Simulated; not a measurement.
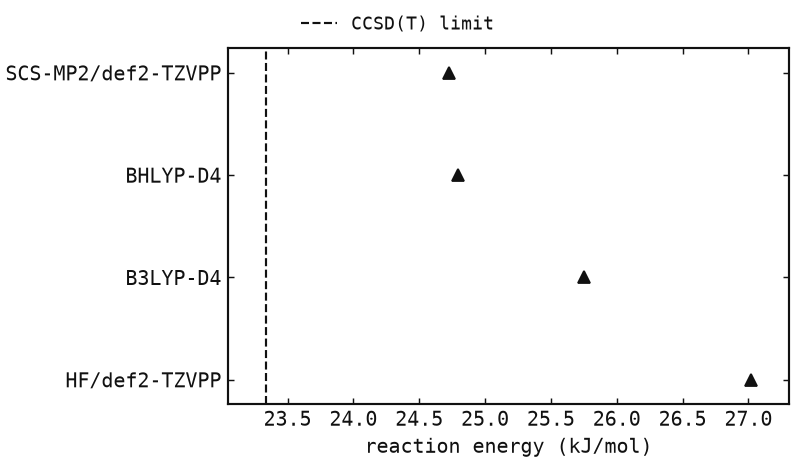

Electronic reaction energy of BH₂SOCl (OB(S)Cl) + BH₃S (BS) → B₂H₃SOCl (BSB(O)Cl) + H₂S (S) (SMILES in brackets) at several levels (functionals in def2-TZVPP unless a basis is named), isolated molecules at PBE0-D4 triple-zeta geometries, minima by their frequencies, no zero-point or thermal terms. The line is frozen-core CCSD(T) at the basis limit (MP2 extrapolated from triple and quadruple zeta, plus CCSD(T) less MP2 in a smaller set). The distance of SCS-MP2/def2-TZVPP to the limit includes basis error.

**What range do the values span, the line included?**

From 23.3 kJ/mol (CCSD(T) limit) to 27.0 kJ/mol (HF/def2-TZVPP).

**What do zero-point energy and temperature add?**

Zero-point change −4.4 kJ/mol; at 298.15 K and 1 bar the CCSD(T) limit plus thermal terms gives an enthalpy of reaction of 21.7 and a free energy of 22.9 kJ/mol (harmonic PBE0-D4 modes, ideal gas).

Caveats: one conformer of each flexible molecule.
